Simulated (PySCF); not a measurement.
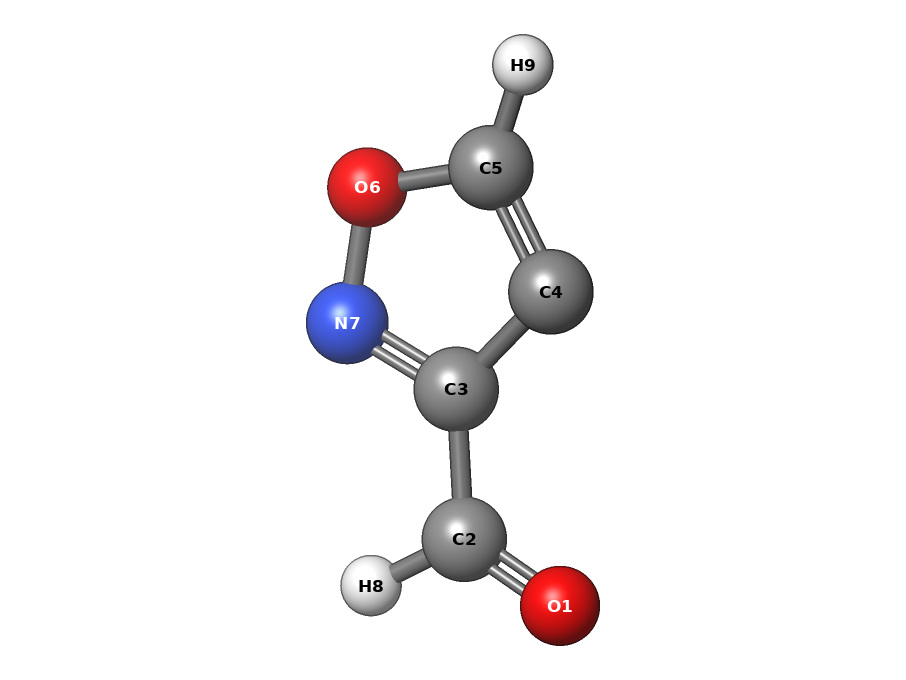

The species is neutral and a spin doublet. Computed geometry: GFN2-xTB optimisation. No frequency run is at hand to confirm it as a minimum. Properties computed with UKS B3LYP, pcH-1 on C H N O, non-relativistic (PySCF 2.14.0).

Give the isotropic hyperfine couplings (Fermi-contact term alone) of O1, C2, C3, C4, C5, O6, N7, H8, H9.

```csv
atom,isotope,a_iso (MHz)
O1,17O,0.0
C2,13C,0.6
C3,13C,23.9
C4,13C,567.3
C5,13C,84.2
O6,17O,−26.2
N7,14N,−0.2
H8,1H,−2.1
H9,1H,5.5
```

Time and hardware: the PySCF run behind this (9 atoms in its input) took 32 s of wall time on one thread of Arm Neoverse V1, with a peak memory of 0.68 GiB. The host was shared with other jobs, which can slow a run.
